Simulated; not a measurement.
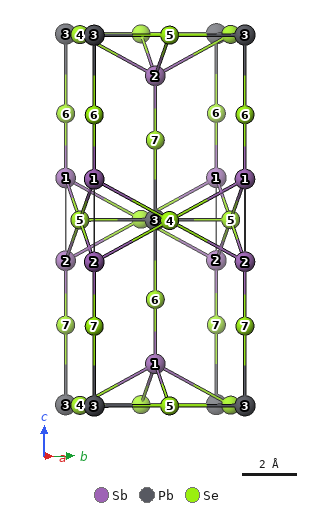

This is the input geometry for a relaxation of solid Sb$_{2}$PbSe$_{4}$ (built on the K2MgH4-139 type type). The picture is a ball-and-stick view of the conventional cell (2 times the calculation's cell), seen from a free direction. Lengths and directions refer to the drawn axes.

Theory: DFT, r2SCAN+rVV10, plane waves, PAW.

Input
```yaml
crystal:
  lattice:
    - [-2.8459758462, 2.8459758462, 6.8771393929]
    - [2.8459758462, -2.8459758462, 6.8771393929]
    - [2.8459758462, 2.8459758462, -6.8771393929]
  atoms:
    - { symbol: Sb, position: [0.6115279858, 0.6115279858, 0.0] }
    - { symbol: Sb, position: [0.3884720142, 0.3884720142, 0.0] }
    - { symbol: Pb, position: [0.0, 0.0, 0.0] }
    - { symbol: Se, position: [0.0, 0.5, 0.5] }
    - { symbol: Se, position: [0.5, 0.0, 0.5] }
    - { symbol: Se, position: [0.7851298094, 0.7851298094, 0.0] }
    - { symbol: Se, position: [0.2148701906, 0.2148701906, 0.0] }
kpoints:
  mp_grid: { grid: [6, 6, 6] }
hamiltonian:
  xc: r2scan
  dispersion: rvv10
scf:
  occupations: { method: fermi_dirac, width: 0.03 }
relax:
  f_tol: 0.01
  cell: {}
  max_steps: 120
output:
  write_density: true
  write_potential: true
  elf: true
  volumetric_format: npy
```

Run as
```bash
dft run input.yaml --threads 4 --pin off --max-ram 4608MiB --backend cpu --events-out ev --progress --plain --runs-dir out
```

**What does the optimiser find from here?**

The largest moves relative to the cell, 0.023 Å, are those of Se6 and Se7. Se6 goes along −c. Largest moves by element: Se 0.023 Å, Sb 0.010 Å. Pb stays in place. Cell: a = b 5.692 → 5.736 Å (+0.8 %), c 13.754 → 13.854 Å (+0.7 %). Volume +2.3 %. Among the contacts that change: Pb3–Se6 2.955 → 3.000 Å, Sb1–Se4 3.233 → 3.262 Å, Pb3–Se4 2.846 → 2.868 Å, Sb1–Se6 2.388 → 2.372 Å. The space group stays I4/mmm (No. 139). Over 4 accepted moves (6 points after the start) the energy falls by 2.2 meV per atom. The largest force component goes from 0.29 to 0.00053 eV/Å. The pressure goes from 0.52 to 0.00 GPa. The line search rejected the trial step at point 2 of the run. The SCF was repeated once at an unchanged geometry on a basis and grid sized afresh for the cell, which shifted the energy by less than 0.05 meV per atom at most.

Step by step:

```tsv
step	E − E(0), meV/atom	largest force component, eV/Å	pressure, GPa	volume, Å³/atom	note
0	0.00	0.2906	0.52	31.830	
1	-0.55	0.2567	-0.26	32.766	
2	-0.37	0.2100	-0.35	33.061	rejected
3	-2.07	0.1181	0.20	32.479	
4	-2.16	0.0590	-0.09	32.580	
5	-2.20	0.0006	0.00	32.556	
6	-2.23	0.0005	0.00	32.556	same geometry, new basis
```

Final geometry:

```
Sb Pb Se
1.0
    -2.86793    2.86793    6.92684
     2.86793   -2.86793    6.92684
     2.86793    2.86793   -6.92684
Sb Pb Se
2 1 4
Direct
  0.61223 0.61223 0.00000
  0.38777 0.38777 0.00000
  0.00000 0.00000 0.00000
  0.00000 0.50000 0.50000
  0.50000 0.00000 0.50000
  0.78348 0.78348 0.00000
  0.21652 0.21652 0.00000
```

Run time: the r2SCAN+rVV10 relaxation behind this (7 atoms in its input) took 6.2 min (wall time) on 4 threads of Intel Xeon at 2.5 GHz (Skylake/Cascade Lake), with a peak memory of 2.6 GiB. The host was shared, and the program was a development build.
